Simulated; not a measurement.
**Run report: HfH$_{3}$Cl$_{3}$O, molecular dynamics (part 1 of 3)**

HfH$_{3}$Cl$_{3}$O, computed with UHF/def2-SVP.

It belongs to a series of runs on one base structure; here: dynamics from the highest image of the converged band. Figures and captions count atoms from 1; the log counts them from 0 in places.

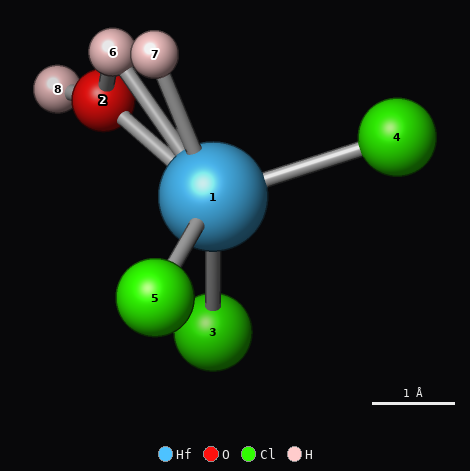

**Figure 1.** The input geometry (ball-and-stick view, seen at a tilt; atoms are numbered from 1 in the order of the input). Sticks mark near contacts.

**Input**
```yaml
crystal:
  periodic: [false, false, false]
  atoms:
    - { symbol: Hf, position_ang: [-0.370222, 0.15837, -0.575421] }
    - { symbol: O, position_ang: [0.854565, -0.681625, 0.902312] }
    - { symbol: Cl, position_ang: [0.382593, -1.476791, -2.152383] }
    - { symbol: Cl, position_ang: [-2.698019, -0.216645, -0.407034] }
    - { symbol: Cl, position_ang: [0.19563, 2.195949, -1.637135] }
    - { symbol: H, position_ang: [0.399332, 0.254886, 1.428515] }
    - { symbol: H, position_ang: [-0.275949, 1.069942, 1.263523] }
    - { symbol: H, position_ang: [1.51207, -1.304088, 1.177725] }
magnetization:
  spin_polarized: true
basis:
  gaussian: { orbitals: def2-SVP }
hamiltonian:
  xc: hf
md:
  timestep: 0.5
  n_steps: 200
  ensemble: nve
  temperature: 100.0
  initial_velocities: maxwell_boltzmann
  seed: 10492
```

Machine: 2 threads of Arm Neoverse V1, 24 GiB of memory available, shared host.

Launched with:
```bash
dft run input.yaml --threads 2 --pin off --max-ram 3072MiB --backend cpu --events-out ev --progress --plain --runs-dir out
```

**What the program printed**
```
Engine: dft, aarch64-unknown-linux-gnu
Functional definition: HF
  exchange = exact_x
  correlation = 0
1167 factors; integrals over basis functions are off by at most 2.1e-4 eV
mean field evaluation 1: about -40876.4218 eV, gradient 2.7e1 eV
mean field evaluation 2: about -40876.4261 eV, gradient 2.7e1 eV
mean field evaluation 4: about -40880.1310 eV, gradient 1.6e0 eV
mean field evaluation 8: about -40880.1554 eV, gradient 2.7e-4 eV
mean field evaluation 16: about -40849.5609 eV, gradient 1.3e1 eV
mean field -40880.15544822 eV, -1502.3180031576 hartree, gradient 1.4e-5 eV, S^2 0.000000; 0 other end points of the search recorded, 0 dependent functions left out
the calculation of the forces begins
reference -40880.15544822 eV, -1502.3180031576 hartree; 37, 37 occupied and 78, 78 virtual orbitals, 1167 factors
md step     0: t =     0.00 fs  T =   100.0 K  F+E_penalty+E_count = -40880.15544822 eV  E_kin = 0.077556 eV  conserved = -40880.07789222 eV  (40 SCF iters)
these checks for a lower state are left out or cut short: starts, cluster_reference, orbital_swaps, neighbouring_geometries, increment
1167 factors; integrals over basis functions are off by at most 2.1e-4 eV
mean field -40880.15518635 eV, -1502.3179935339 hartree, gradient 5.9e-6 eV, S^2 0.000000; 0 other end points of the search recorded, 0 dependent functions left out
the calculation of the forces begins
reference -40880.15518635 eV, -1502.3179935339 hartree; 37, 37 occupied and 78, 78 virtual orbitals, 1167 factors
md step     1: t =     0.50 fs  T =    99.7 K  F+E_penalty+E_count = -40880.15518635 eV  E_kin = 0.077314 eV  conserved = -40880.07787248 eV  (30 SCF iters)
[... from here on the SCF iterations and repeated set-up lines of each step are left out, up to the last step ...]
md step     2: t =     1.00 fs  T =    98.6 K  F+E_penalty+E_count = -40880.15429693 eV  E_kin = 0.076474 eV  conserved = -40880.07782317 eV  (30 SCF iters)
md step     3: t =     1.50 fs  T =    97.7 K  F+E_penalty+E_count = -40880.15354122 eV  E_kin = 0.075779 eV  conserved = -40880.07776224 eV  (30 SCF iters)
md step     4: t =     2.00 fs  T =    98.2 K  F+E_penalty+E_count = -40880.15387144 eV  E_kin = 0.076164 eV  conserved = -40880.07770789 eV  (29 SCF iters)
md step     5: t =     2.50 fs  T =   101.2 K  F+E_penalty+E_count = -40880.15614850 eV  E_kin = 0.078478 eV  conserved = -40880.07767020 eV  (29 SCF iters)
md step     6: t =     3.00 fs  T =   107.5 K  F+E_penalty+E_count = -40880.16098606 eV  E_kin = 0.083338 eV  conserved = -40880.07764773 eV  (29 SCF iters)
md step     7: t =     3.50 fs  T =   117.5 K  F+E_penalty+E_count = -40880.16877592 eV  E_kin = 0.091145 eV  conserved = -40880.07763107 eV  (30 SCF iters)
md step     8: t =     4.00 fs  T =   131.8 K  F+E_penalty+E_count = -40880.17984753 eV  E_kin = 0.102237 eV  conserved = -40880.07761062 eV  (30 SCF iters)
md step     9: t =     4.50 fs  T =   150.9 K  F+E_penalty+E_count = -40880.19462797 eV  E_kin = 0.117039 eV  conserved = -40880.07758944 eV  (29 SCF iters)
md step    10: t =     5.00 fs  T =   175.4 K  F+E_penalty+E_count = -40880.21361472 eV  E_kin = 0.136022 eV  conserved = -40880.07759249 eV  (29 SCF iters)
md step    11: t =     5.50 fs  T =   205.5 K  F+E_penalty+E_count = -40880.23702416 eV  E_kin = 0.159360 eV  conserved = -40880.07766402 eV  (28 SCF iters)
md step    12: t =     6.00 fs  T =   240.2 K  F+E_penalty+E_count = -40880.26416553 eV  E_kin = 0.186320 eV  conserved = -40880.07784518 eV  (28 SCF iters)
md step    13: t =     6.50 fs  T =   276.9 K  F+E_penalty+E_count = -40880.29288663 eV  E_kin = 0.214755 eV  conserved = -40880.07813200 eV  (28 SCF iters)
md step    14: t =     7.00 fs  T =   311.1 K  F+E_penalty+E_count = -40880.31970009 eV  E_kin = 0.241265 eV  conserved = -40880.07843469 eV  (30 SCF iters)
md step    15: t =     7.50 fs  T =   338.5 K  F+E_penalty+E_count = -40880.34113735 eV  E_kin = 0.262556 eV  conserved = -40880.07858159 eV  (29 SCF iters)
md step    16: t =     8.00 fs  T =   358.1 K  F+E_penalty+E_count = -40880.35615809 eV  E_kin = 0.277733 eV  conserved = -40880.07842514 eV  (29 SCF iters)
md step    17: t =     8.50 fs  T =   373.9 K  F+E_penalty+E_count = -40880.36801669 eV  E_kin = 0.289990 eV  conserved = -40880.07802650 eV  (29 SCF iters)
md step    18: t =     9.00 fs  T =   393.7 K  F+E_penalty+E_count = -40880.38304847 eV  E_kin = 0.305322 eV  conserved = -40880.07772661 eV  (29 SCF iters)
md step    19: t =     9.50 fs  T =   422.6 K  F+E_penalty+E_count = -40880.40567067 eV  E_kin = 0.327780 eV  conserved = -40880.07789096 eV  (28 SCF iters)
md step    20: t =    10.00 fs  T =   457.6 K  F+E_penalty+E_count = -40880.43337114 eV  E_kin = 0.354867 eV  conserved = -40880.07850450 eV  (29 SCF iters)
md step    21: t =    10.50 fs  T =   487.4 K  F+E_penalty+E_count = -40880.45712901 eV  E_kin = 0.377985 eV  conserved = -40880.07914357 eV  (29 SCF iters)
md step    22: t =    11.00 fs  T =   500.5 K  F+E_penalty+E_count = -40880.46756648 eV  E_kin = 0.388189 eV  conserved = -40880.07937717 eV  (30 SCF iters)
md step    23: t =    11.50 fs  T =   492.8 K  F+E_penalty+E_count = -40880.46129621 eV  E_kin = 0.382200 eV  conserved = -40880.07909658 eV  (30 SCF iters)
md step    24: t =    12.00 fs  T =   469.7 K  F+E_penalty+E_count = -40880.44272670 eV  E_kin = 0.364243 eV  conserved = -40880.07848376 eV  (29 SCF iters)
md step    25: t =    12.50 fs  T =   443.1 K  F+E_penalty+E_count = -40880.42146912 eV  E_kin = 0.343654 eV  conserved = -40880.07781485 eV  (29 SCF iters)
md step    26: t =    13.00 fs  T =   426.5 K  F+E_penalty+E_count = -40880.40811538 eV  E_kin = 0.330797 eV  conserved = -40880.07731872 eV  (29 SCF iters)
md step    27: t =    13.50 fs  T =   429.9 K  F+E_penalty+E_count = -40880.41057547 eV  E_kin = 0.333438 eV  conserved = -40880.07713749 eV  (40 SCF iters)
md step    28: t =    14.00 fs  T =   457.0 K  F+E_penalty+E_count = -40880.43174109 eV  E_kin = 0.354411 eV  conserved = -40880.07733047 eV  (28 SCF iters)
md step    29: t =    14.50 fs  T =   503.8 K  F+E_penalty+E_count = -40880.46855533 eV  E_kin = 0.390688 eV  conserved = -40880.07786695 eV  (29 SCF iters)
md step    30: t =    15.00 fs  T =   559.7 K  F+E_penalty+E_count = -40880.51264769 eV  E_kin = 0.434054 eV  conserved = -40880.07859327 eV  (29 SCF iters)
md step    31: t =    15.50 fs  T =   610.9 K  F+E_penalty+E_count = -40880.55297959 eV  E_kin = 0.473772 eV  conserved = -40880.07920766 eV  (29 SCF iters)
md step    32: t =    16.00 fs  T =   646.5 K  F+E_penalty+E_count = -40880.58070188 eV  E_kin = 0.501373 eV  conserved = -40880.07932875 eV  (29 SCF iters)
md step    33: t =    16.50 fs  T =   665.5 K  F+E_penalty+E_count = -40880.59486013 eV  E_kin = 0.516099 eV  conserved = -40880.07876161 eV  (29 SCF iters)
md step    34: t =    17.00 fs  T =   679.5 K  F+E_penalty+E_count = -40880.60483162 eV  E_kin = 0.526992 eV  conserved = -40880.07784001 eV  (31 SCF iters)
md step    35: t =    17.50 fs  T =   705.9 K  F+E_penalty+E_count = -40880.62483489 eV  E_kin = 0.547476 eV  conserved = -40880.07735905 eV  (30 SCF iters)
md step    36: t =    18.00 fs  T =   753.4 K  F+E_penalty+E_count = -40880.66215618 eV  E_kin = 0.584318 eV  conserved = -40880.07783794 eV  (29 SCF iters)
md step    37: t =    18.50 fs  T =   813.3 K  F+E_penalty+E_count = -40880.70968017 eV  E_kin = 0.630757 eV  conserved = -40880.07892286 eV  (30 SCF iters)
md step    38: t =    19.00 fs  T =   865.3 K  F+E_penalty+E_count = -40880.75091446 eV  E_kin = 0.671124 eV  conserved = -40880.07979031 eV  (30 SCF iters)
md step    39: t =    19.50 fs  T =   892.4 K  F+E_penalty+E_count = -40880.77203678 eV  E_kin = 0.692082 eV  conserved = -40880.07995463 eV  (30 SCF iters)
md step    40: t =    20.00 fs  T =   889.8 K  F+E_penalty+E_count = -40880.76955472 eV  E_kin = 0.690058 eV  conserved = -40880.07949688 eV  (30 SCF iters)
md step    41: t =    20.50 fs  T =   865.1 K  F+E_penalty+E_count = -40880.74967236 eV  E_kin = 0.670903 eV  conserved = -40880.07876944 eV  (30 SCF iters)
md step    42: t =    21.00 fs  T =   831.7 K  F+E_penalty+E_count = -40880.72316813 eV  E_kin = 0.645067 eV  conserved = -40880.07810081 eV  (30 SCF iters)
md step    43: t =    21.50 fs  T =   802.7 K  F+E_penalty+E_count = -40880.70022473 eV  E_kin = 0.622529 eV  conserved = -40880.07769578 eV  (30 SCF iters)
md step    44: t =    22.00 fs  T =   785.7 K  F+E_penalty+E_count = -40880.68702412 eV  E_kin = 0.609376 eV  conserved = -40880.07764846 eV  (29 SCF iters)
md step    45: t =    22.50 fs  T =   781.7 K  F+E_penalty+E_count = -40880.68417412 eV  E_kin = 0.606222 eV  conserved = -40880.07795165 eV  (29 SCF iters)
md step    46: t =    23.00 fs  T =   784.4 K  F+E_penalty+E_count = -40880.68685049 eV  E_kin = 0.608369 eV  conserved = -40880.07848186 eV  (30 SCF iters)
md step    47: t =    23.50 fs  T =   783.9 K  F+E_penalty+E_count = -40880.68690043 eV  E_kin = 0.607933 eV  conserved = -40880.07896708 eV  (30 SCF iters)
md step    48: t =    24.00 fs  T =   771.3 K  F+E_penalty+E_count = -40880.67719571 eV  E_kin = 0.598161 eV  conserved = -40880.07903445 eV  (30 SCF iters)
md step    49: t =    24.50 fs  T =   746.3 K  F+E_penalty+E_count = -40880.65723028 eV  E_kin = 0.578786 eV  conserved = -40880.07844421 eV  (30 SCF iters)
md step    50: t =    25.00 fs  T =   720.5 K  F+E_penalty+E_count = -40880.63627081 eV  E_kin = 0.558819 eV  conserved = -40880.07745230 eV  (30 SCF iters)
md step    51: t =    25.50 fs  T =   712.1 K  F+E_penalty+E_count = -40880.62907632 eV  E_kin = 0.552238 eV  conserved = -40880.07683823 eV  (31 SCF iters)
md step    52: t =    26.00 fs  T =   731.4 K  F+E_penalty+E_count = -40880.64449154 eV  E_kin = 0.567272 eV  conserved = -40880.07721999 eV  (32 SCF iters)
md step    53: t =    26.50 fs  T =   771.7 K  F+E_penalty+E_count = -40880.67681297 eV  E_kin = 0.598479 eV  conserved = -40880.07833415 eV  (31 SCF iters)
md step    54: t =    27.00 fs  T =   812.7 K  F+E_penalty+E_count = -40880.70962873 eV  E_kin = 0.630309 eV  conserved = -40880.07932022 eV  (41 SCF iters)
md step    55: t =    27.50 fs  T =   836.3 K  F+E_penalty+E_count = -40880.72820452 eV  E_kin = 0.648606 eV  conserved = -40880.07959895 eV  (31 SCF iters)
md step    56: t =    28.00 fs  T =   836.8 K  F+E_penalty+E_count = -40880.72823005 eV  E_kin = 0.649011 eV  conserved = -40880.07921878 eV  (31 SCF iters)
md step    57: t =    28.50 fs  T =   821.3 K  F+E_penalty+E_count = -40880.71551714 eV  E_kin = 0.636949 eV  conserved = -40880.07856864 eV  (32 SCF iters)
md step    58: t =    29.00 fs  T =   802.4 K  F+E_penalty+E_count = -40880.70029241 eV  E_kin = 0.622272 eV  conserved = -40880.07802039 eV  (29 SCF iters)
md step    59: t =    29.50 fs  T =   791.1 K  F+E_penalty+E_count = -40880.69136550 eV  E_kin = 0.613578 eV  conserved = -40880.07778733 eV  (31 SCF iters)
md step    60: t =    30.00 fs  T =   792.6 K  F+E_penalty+E_count = -40880.69261876 eV  E_kin = 0.614693 eV  conserved = -40880.07792529 eV  (30 SCF iters)
md step    61: t =    30.50 fs  T =   804.0 K  F+E_penalty+E_count = -40880.70192448 eV  E_kin = 0.623530 eV  conserved = -40880.07839473 eV  (31 SCF iters)
md step    62: t =    31.00 fs  T =   815.9 K  F+E_penalty+E_count = -40880.71182694 eV  E_kin = 0.632763 eV  conserved = -40880.07906410 eV  (30 SCF iters)
md step    63: t =    31.50 fs  T =   815.1 K  F+E_penalty+E_count = -40880.71182154 eV  E_kin = 0.632137 eV  conserved = -40880.07968412 eV  (30 SCF iters)
md step    64: t =    32.00 fs  T =   789.9 K  F+E_penalty+E_count = -40880.69251539 eV  E_kin = 0.612630 eV  conserved = -40880.07988535 eV  (30 SCF iters)
md step    65: t =    32.50 fs  T =   737.6 K  F+E_penalty+E_count = -40880.65141364 eV  E_kin = 0.572077 eV  conserved = -40880.07933623 eV  (30 SCF iters)
md step    66: t =    33.00 fs  T =   669.9 K  F+E_penalty+E_count = -40880.59764448 eV  E_kin = 0.519537 eV  conserved = -40880.07810769 eV  (30 SCF iters)
md step    67: t =    33.50 fs  T =   610.4 K  F+E_penalty+E_count = -40880.55029588 eV  E_kin = 0.473391 eV  conserved = -40880.07690484 eV  (31 SCF iters)
md step    68: t =    34.00 fs  T =   581.5 K  F+E_penalty+E_count = -40880.52762359 eV  E_kin = 0.451019 eV  conserved = -40880.07660459 eV  (31 SCF iters)
md step    69: t =    34.50 fs  T =   589.1 K  F+E_penalty+E_count = -40880.53425275 eV  E_kin = 0.456896 eV  conserved = -40880.07735663 eV  (31 SCF iters)
md step    70: t =    35.00 fs  T =   619.6 K  F+E_penalty+E_count = -40880.55894060 eV  E_kin = 0.480505 eV  conserved = -40880.07843513 eV  (31 SCF iters)
md step    71: t =    35.50 fs  T =   652.4 K  F+E_penalty+E_count = -40880.58499666 eV  E_kin = 0.505945 eV  conserved = -40880.07905126 eV  (31 SCF iters)
md step    72: t =    36.00 fs  T =   674.6 K  F+E_penalty+E_count = -40880.60215982 eV  E_kin = 0.523169 eV  conserved = -40880.07899062 eV  (31 SCF iters)
md step    73: t =    36.50 fs  T =   685.9 K  F+E_penalty+E_count = -40880.61044640 eV  E_kin = 0.531929 eV  conserved = -40880.07851725 eV  (31 SCF iters)
md step    74: t =    37.00 fs  T =   694.5 K  F+E_penalty+E_count = -40880.61660723 eV  E_kin = 0.538605 eV  conserved = -40880.07800259 eV  (31 SCF iters)
md step    75: t =    37.50 fs  T =   710.1 K  F+E_penalty+E_count = -40880.62845347 eV  E_kin = 0.550747 eV  conserved = -40880.07770675 eV  (29 SCF iters)
md step    76: t =    38.00 fs  T =   738.6 K  F+E_penalty+E_count = -40880.65059432 eV  E_kin = 0.572850 eV  conserved = -40880.07774458 eV  (30 SCF iters)
md step    77: t =    38.50 fs  T =   779.2 K  F+E_penalty+E_count = -40880.68241246 eV  E_kin = 0.604292 eV  conserved = -40880.07812044 eV  (29 SCF iters)
md step    78: t =    39.00 fs  T =   824.2 K  F+E_penalty+E_count = -40880.71792583 eV  E_kin = 0.639182 eV  conserved = -40880.07874415 eV  (30 SCF iters)
md step    79: t =    39.50 fs  T =   861.2 K  F+E_penalty+E_count = -40880.74730956 eV  E_kin = 0.667899 eV  conserved = -40880.07941062 eV  (31 SCF iters)
md step    80: t =    40.00 fs  T =   877.4 K  F+E_penalty+E_count = -40880.76029236 eV  E_kin = 0.680503 eV  conserved = -40880.07978947 eV  (31 SCF iters)
md step    81: t =    40.50 fs  T =   866.2 K  F+E_penalty+E_count = -40880.75133554 eV  E_kin = 0.671794 eV  conserved = -40880.07954161 eV  (36 SCF iters)
md step    82: t =    41.00 fs  T =   832.8 K  F+E_penalty+E_count = -40880.72455412 eV  E_kin = 0.645920 eV  conserved = -40880.07863363 eV  (30 SCF iters)
md step    83: t =    41.50 fs  T =   794.4 K  F+E_penalty+E_count = -40880.69374067 eV  E_kin = 0.616137 eV  conserved = -40880.07760322 eV  (30 SCF iters)
md step    84: t =    42.00 fs  T =   769.7 K  F+E_penalty+E_count = -40880.67417271 eV  E_kin = 0.596929 eV  conserved = -40880.07724411 eV  (30 SCF iters)
md step    85: t =    42.50 fs  T =   765.1 K  F+E_penalty+E_count = -40880.67119875 eV  E_kin = 0.593416 eV  conserved = -40880.07778312 eV  (32 SCF iters)
md step    86: t =    43.00 fs  T =   771.6 K  F+E_penalty+E_count = -40880.67702912 eV  E_kin = 0.598419 eV  conserved = -40880.07860984 eV  (31 SCF iters)
md step    87: t =    43.50 fs  T =   774.1 K  F+E_penalty+E_count = -40880.67937857 eV  E_kin = 0.600399 eV  conserved = -40880.07897910 eV  (32 SCF iters)
md step    88: t =    44.00 fs  T =   765.5 K  F+E_penalty+E_count = -40880.67238075 eV  E_kin = 0.593686 eV  conserved = -40880.07869426 eV  (30 SCF iters)
md step    89: t =    44.50 fs  T =   750.2 K  F+E_penalty+E_count = -40880.65990973 eV  E_kin = 0.581838 eV  conserved = -40880.07807156 eV  (30 SCF iters)
```

Run time: the run behind this (8 atoms in its input) took 10 min of wall time on 2 threads of Arm Neoverse V1. The machine was shared with other jobs. The program was a development build.
